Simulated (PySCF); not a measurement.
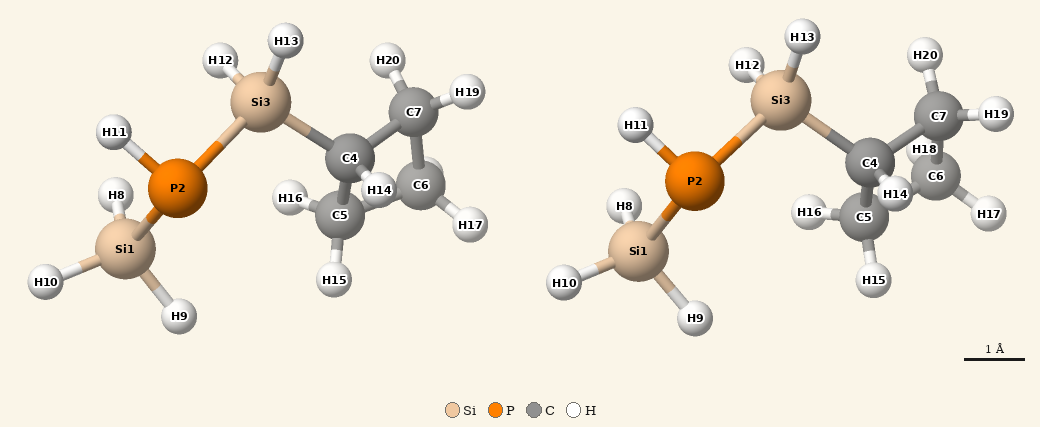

Two geometries of C₄H₁₃PSi₂, drawn at one scale. One is the start of a relaxation, the other its converged end. The picture is a ball-and-stick view, seen from a free direction.

Method: PySCF 2.14.0, density-fitted response routines, PBE0-D3(BJ)/def2-SVP geometry optimisation, gas phase. 

Question: Which one is relaxed?

Answer: The left one is the relaxed one. The start comes from GFN2-xTB. Its atoms were then displaced at random by about 0.01 Å. After 13 geometry steps the energy has fallen by 0.228 eV. The atom that moves furthest after the best rigid fit is H18 (0.56 Å). Largest moves by element: H 0.56 Å, C 0.20 Å, P 0.19 Å, Si 0.15 Å. Among the contacts that change: P2–H11 1.370 → 1.430 Å, Si1–H10 1.438 → 1.494 Å, Si3–H12 1.455 → 1.500 Å, Si1–P2 2.219 → 2.261 Å. Among the angles between lasting bonds that change: Si1–P2–Si3 103.9° → 98.3°, Si3–C4–C7 114.7° → 118.7°, C6–C5–H15 114.4° → 118.1°. Cost: 9.7 min on 1 thread of Intel(R) Xeon(R) Processor @ 2.50GHz, on a shared host.
